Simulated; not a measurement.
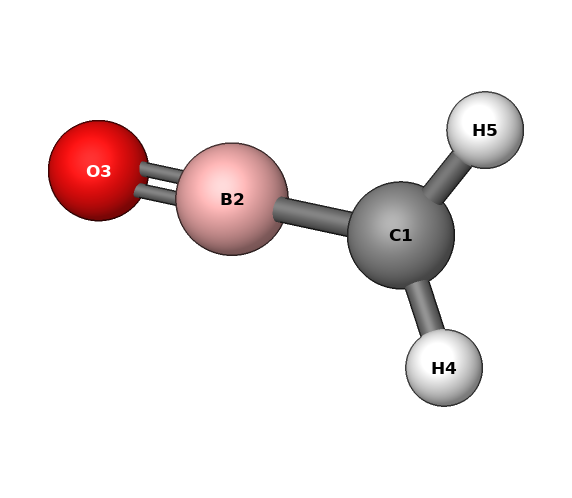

The questions are on Mulliken charges. State: charge +1, singlet. The computed structure is the end point of a PBE0-D4/def2-TZVP optimisation. No frequency run is at hand to confirm it as a minimum. Properties computed with RKS PBE0-D4/def2-TZVP.

List the Mulliken charges.

```tsv
atom	value (e)
C1	0.08
B2	0.26
O3	0.09
H4	0.29
H5	0.29
```

Mulliken values depend strongly on the basis set and can even reverse the polarity of a bond.

Cost: the PBE0-D4/def2-TZVP relaxation behind this (5 atoms in its input) took 7 s on 2 threads of Arm Neoverse V2. The host was shared with other jobs. The program was a development build.
